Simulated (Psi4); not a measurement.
# CH7AlSi (SMILES [CH3][AlH][SiH3]) at BLYP/cc-pVDZ

Aim: the vertical singlet–triplet gap of CH7AlSi at BLYP/cc-pVDZ, from 2 runs. 

Program for the calculation: Psi4 1.11.

1 further run of the same task is left out (set aside as unsound or not needed). Runs told in other sessions of the task aren't counted.

## 1. The molecule

The species is CH7AlSi (10 atoms), meant as a singlet with charge 0. As SMILES, `[CH3][AlH][SiH3]`. The shape is that of a PBE0-D4/def2-TZVP optimisation.

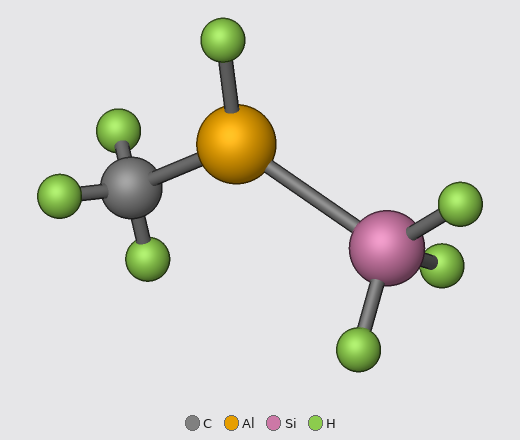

Viewed from a chosen angle; carbon grey, aluminium amber, silicon pink, hydrogen green.

## 2. Energy and gradient at BLYP/cc-pVDZ

The input, job.inp:

```
memory 2.2 GB

molecule mol {
  0 1
  C     -1.428400     0.967200    -0.792400
  Al     0.409100     0.309500    -0.720900
  Si     1.161700    -1.107300     1.145400
  H     -1.909200     0.659300    -1.727500
  H     -2.050600     0.624100     0.036600
  H     -1.438000     2.063000    -0.790400
  H      1.416900     0.709200    -1.887700
  H      0.334900    -2.347600     1.241000
  H      1.000200    -0.395000     2.448500
  H      2.586600    -1.533600     1.050400
  symmetry c1
  no_reorient
  no_com
}

set reference rks
set puream true
set e_convergence 1e-09
set d_convergence 1e-08
set scf_type pk
set dft_radial_points 99
set dft_spherical_points 590

gradient('blyp/cc-pVDZ')
```

Run with:

```console
$ psi4 job.inp job.out -n 1
```

job.out:

```text
[...]
  Running in c1 symmetry.
[...]
  Nuclear repulsion =  127.815678252016312
[...]
  Multiplicity = 1
[...]
  Nalpha       = 20
  Nbeta        = 20
[...]
    Number of basis functions: 85
[...]
   @RKS iter   1:  -573.72217344985881   -2.17049e-01   1.02468e-02 DIIS/ADIIS
[...]
   @RKS iter  11:  -574.16385172944183   -1.35287e-11   9.35390e-09 DIIS
[...]
    Orbital Energies [Eh]
    ---------------------
    Doubly Occupied:
       1A    -65.471667     2A    -55.457493     3A     -9.899976
       4A     -5.042275     5A     -3.934082     6A     -3.461330
       7A     -3.461188     8A     -3.460360     9A     -2.550499
      10A     -2.541907    11A     -2.540807    12A     -0.608361
      13A     -0.468633    14A     -0.349386    15A     -0.345953
      16A     -0.341143    17A     -0.295359    18A     -0.294768
      19A     -0.246721    20A     -0.221852
[...]
  @RKS Final Energy:  -574.16385172944183
   => Energetics <=
    Nuclear Repulsion Energy =            127.8156782520163119
    One-Electron Energy =               -1048.0177474813233403
    Two-Electron Energy =                 393.5568059754266415
    DFT Exchange-Correlation Energy =     -47.5185884755614438
    Empirical Dispersion Energy =           0.0000000000000000
    VV10 Nonlocal Energy =                  0.0000000000000000
    Total Energy =                       -574.1638517294418307
[...]
 Multipole Moments:
 ------------------------------------------------------------------------------------
     Multipole            Electronic (a.u.)      Nuclear  (a.u.)        Total (a.u.)
 ------------------------------------------------------------------------------------
 L = 1.  Multiply by 2.5417464519 to convert [e a0] to [Debye]
 Dipole X            :        -24.8280108           24.4766776           -0.3513331
 Dipole Y            :         11.3599250          -11.1420142            0.2179108
 Dipole Z            :         -4.4739857            4.3093315           -0.1646542
 Magnitude           :                                                    0.4450069
[...]
  -Total Gradient:
     Atom            X                  Y                   Z
    ------   -----------------  -----------------  -----------------
       1       -0.003059459861     0.001655756967    -0.000744481569
       2       -0.004675849606     0.001801821469    -0.000348369387
       3        0.000195747173    -0.002020068629     0.003125877453
       4        0.004975128775     0.002845049784     0.009535022967
       5        0.006553734468     0.003295430501    -0.008282710675
       6        0.000304762349    -0.011159731440     0.000200106878
       7       -0.002320050948    -0.000996322677     0.002811178272
       8        0.003470762845     0.005343329456    -0.000658364599
       9        0.000673444700    -0.002796369802    -0.005723491479
      10       -0.006123783702     0.002029490186     0.000090722774
[...]
```

Wall time 30 s (1 thread of Intel Xeon Platinum 8559C (Emerald Rapids), shared host); peak memory 1.6 GiB.

## 3. The triplet, same level

The input, ch7alsi.xyz:

```xyz
10
CH7AlSi
C     -1.428400     0.967200    -0.792400
Al     0.409100     0.309500    -0.720900
Si     1.161700    -1.107300     1.145400
H     -1.909200     0.659300    -1.727500
H     -2.050600     0.624100     0.036600
H     -1.438000     2.063000    -0.790400
H      1.416900     0.709200    -1.887700
H      0.334900    -2.347600     1.241000
H      1.000200    -0.395000     2.448500
H      2.586600    -1.533600     1.050400
```

The input, ch7alsi.py:

```python
import psi4

psi4.set_memory('2200 MB')
psi4.set_num_threads(1)
psi4.core.set_output_file('run.log', False)

with open('ch7alsi.xyz') as f:
    atoms = ''.join(f.readlines()[2:])
molecule = psi4.geometry('0 3\n' + atoms + 'symmetry c1')

options = {'basis': 'cc-pVDZ', 'reference': 'uks', 'puream': True, 'e_convergence': 1e-09, 'd_convergence': 1e-08, 'scf_type': 'pk', 'dft_radial_points': 99, 'dft_spherical_points': 590, 'maxiter': 100}
psi4.set_options(options)

result, w = psi4.gradient('blyp', return_wfn=True)
psi4.oeprop(w, 'MULLIKEN_CHARGES', 'DIPOLE', 'QUADRUPOLE', title='BLYP')
print('gradient / Eh bohr^-1')
print(result.np.round(6))
print(f'energy = {w.energy():.10f} Eh')
for k, v in sorted(psi4.core.scalar_variables().items()):
    print(f'{k:45s} {v:18.10f}')
```

Run with:

```console
$ python ch7alsi.py
```

run.log:

```text
[...]
  Running in c1 symmetry.
[...]
  Nuclear repulsion =  127.815678252016326
[...]
  Multiplicity = 3
[...]
  Nalpha       = 21
  Nbeta        = 19
[...]
    Number of basis functions: 85
[...]
   @UKS iter   1:  -573.59737224255673   -9.22483e-02   1.01844e-02 DIIS/ADIIS
[...]
   @UKS iter  17:  -574.03202222709160   -6.82121e-13   5.33422e-09 DIIS
[...]
   @S^2 Observed:                2.002076081E+00
[...]
    Orbital Energies [Eh]
    ---------------------
    Alpha Occupied:
       1A    -65.535310     2A    -55.446600     3A     -9.915255
       4A     -5.101716     5A     -3.925074     6A     -3.524754
       7A     -3.519268     8A     -3.518751     9A     -2.538310
      10A     -2.536365    11A     -2.532023    12A     -0.617998
      13A     -0.512941    14A     -0.359687    15A     -0.356112
      16A     -0.351479    17A     -0.330317    18A     -0.327781
      19A     -0.265360    20A     -0.256118    21A     -0.100771
    Alpha Virtual:
      22A     -0.025554    23A     -0.019956    24A      0.019015
      25A      0.028594    26A      0.037565    27A      0.093485
[...]
  @UKS Final Energy:  -574.03202222709160
   => Energetics <=
    Nuclear Repulsion Energy =            127.8156782520163262
    One-Electron Energy =               -1047.1145116941866036
    Two-Electron Energy =                 392.7260977350457551
    DFT Exchange-Correlation Energy =     -47.4592865199671223
    Empirical Dispersion Energy =           0.0000000000000000
    VV10 Nonlocal Energy =                  0.0000000000000000
    Total Energy =                       -574.0320222270916020
  UHF NO Occupations:
  HONO-2 :   19  A 1.9993875
  HONO-1 :   20  A 1.0000000
[...]
  -Total Gradient:
     Atom            X                  Y                   Z
    ------   -----------------  -----------------  -----------------
       1        0.015573012313    -0.001059736380    -0.007830900365
       2       -0.008263106824    -0.010548555806     0.022010394457
       3       -0.005500505932     0.010959416816    -0.014801114622
       4        0.000860481874     0.008541915257     0.009072967666
       5        0.008011465054     0.002405174785    -0.007496755034
       6       -0.005073258233    -0.010445775453    -0.003530045626
       7       -0.010196687908     0.004030668133    -0.001127720527
       8        0.007075989279     0.005173344942     0.001443578245
       9        0.003144742631    -0.006012361387    -0.005714201852
      10       -0.005637442024    -0.003045890431     0.007979487821
[...]
 Multipole Moments:
 ------------------------------------------------------------------------------------
     Multipole            Electronic (a.u.)      Nuclear  (a.u.)        Total (a.u.)
 ------------------------------------------------------------------------------------
 L = 1.  Multiply by 2.5417464519 to convert [e a0] to [Debye]
 Dipole X            :          2.1405688           -2.4225707           -0.2820019
 Dipole Y            :         -0.5707111            0.3413707           -0.2293404
 Dipole Z            :         -0.2509138            0.7769082            0.5259944
 Magnitude           :                                                    0.6393686
 L = 2.  Multiply by 1.3450342976 to convert [e a0^2] to [Debye ang]
 Quadrupole XX       :       -201.5441003          174.5777510          -26.9663493
 Quadrupole XY       :        113.8492741         -115.6920907           -1.8428167
[...]
  Mulliken Charges: (a.u.)
   Center  Symbol    Alpha    Beta     Spin     Total
       1     C     3.11275  3.00004  0.11271 -0.11279
       2    AL     7.06590  5.98848  1.07742 -0.05438
       3    SI     7.19867  6.61931  0.57936  0.18202
       4     H     0.48531  0.47036  0.01495  0.04433
       5     H     0.48456  0.48906 -0.00450  0.02637
       6     H     0.48500  0.47051  0.01449  0.04449
       7     H     0.56068  0.49569  0.06499 -0.05637
       8     H     0.54344  0.48361  0.05984 -0.02705
       9     H     0.54413  0.48287  0.06126 -0.02700
      10     H     0.51955  0.50006  0.01949 -0.01961
[...]
```

On the terminal:

```text
gradient / Eh bohr^-1
[[ 0.015573 -0.00106  -0.007831]
 [-0.008263 -0.010549  0.02201 ]
 [-0.005501  0.010959 -0.014801]
 [ 0.00086   0.008542  0.009073]
 [ 0.008011  0.002405 -0.007497]
 [-0.005073 -0.010446 -0.00353 ]
 [-0.010197  0.004031 -0.001128]
 [ 0.007076  0.005173  0.001444]
 [ 0.003145 -0.006012 -0.005714]
 [-0.005637 -0.003046  0.007979]]
energy = -574.0320222271 Eh
CURRENT ENERGY                                   -574.0320222271
CURRENT REFERENCE ENERGY                         -574.0320222271
DD SOLVATION ENERGY                                 0.0000000000
DFT FUNCTIONAL TOTAL ENERGY                      -574.0320222271
DFT TOTAL ENERGY                                 -574.0320222271
DFT VV10 ENERGY                                     0.0000000000
DFT XC ENERGY                                     -47.4592865200
GRID ELECTRONS ALPHA                               20.9999991772
GRID ELECTRONS BETA                                18.9999997947
GRID ELECTRONS TOTAL                               39.9999989719
NUCLEAR REPULSION ENERGY                          127.8156782520
ONE-ELECTRON ENERGY                             -1047.1145116942
PCM POLARIZATION ENERGY                             0.0000000000
PE ENERGY                                           0.0000000000
SCF ITERATION ENERGY                             -574.0320222271
SCF ITERATIONS                                     17.0000000000
SCF TOTAL ENERGY                                 -574.0320222271
TWO-ELECTRON ENERGY                               392.7260977350
XC GRID RADIAL POINTS                              99.0000000000
XC GRID SPHERICAL POINTS                          590.0000000000
XC GRID TOTAL POINTS                           555283.0000000000
```

It took 45 s on 1 thread of Intel Xeon Platinum 8559C (Emerald Rapids), shared host; peak memory 1.6 GiB.

## 4. What came out

Level: BLYP/cc-pVDZ.

| quantity | value |
| --- | --- |
| singlet: total energy | -574.16385 Eh |
| singlet: dipole moment | 1.13 D |
| singlet: HOMO energy | -6.04 eV |
| singlet: LUMO energy | -2.27 eV |
| singlet: HOMO–LUMO gap | 3.76 eV |
| singlet: largest force on an atom | 0.574 eV/Å |
| triplet: total energy | -574.03202 Eh |
| triplet: dipole moment | 1.63 D |
| triplet: HOMO energy (highest over α and β) | -2.74 eV |
| triplet: ⟨S²⟩ | 2.002 |
| triplet: largest force on an atom | 1.325 eV/Å |
| vertical energy of the triplet above the singlet | 3.587 eV |

At this shape the triplet lies 3.59 eV (83 kcal/mol) above the singlet. The largest force (singlet) is 0.57 eV/Å: the shape isn't a stationary point for this species at this level. Mulliken charges (triplet) run from -0.11 on C1 to +0.18 on Si3.
